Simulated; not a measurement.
The uranium ion U⁵⁶⁺ in the configuration [Kr]. The calculation used the in-house radial solver at this level: scalar-relativistic Kohn-Sham, LDA (Slater exchange, Perdew-Wang correlation), spin-polarised, spherical densities, finite nucleus.

Wanted: the number of electrons inside radius r (solid) and the radial density 4πr²ρ (dashed).

The count levels off at 36 electrons. Half of them lie within 0.125 bohr, 90 % within 0.320 bohr and 99 % within 0.476 bohr. The radial density has minima at 0.0172 and 0.0761 bohr, where the count stands at 1.8 and 10.8; these part the shells that the density resolves.

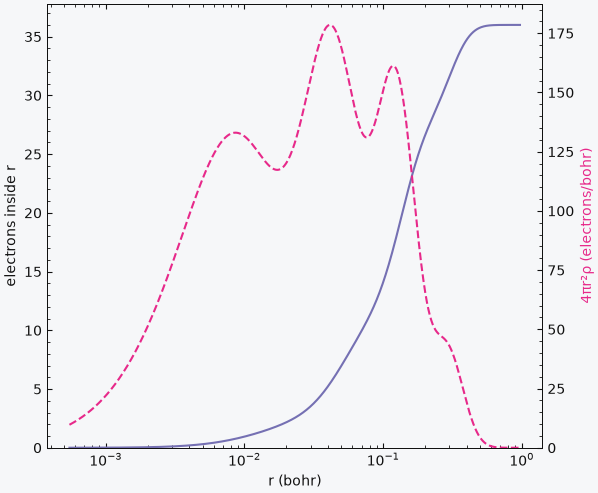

The run behind this took 0.23 s of wall time on one thread (processor not recorded).
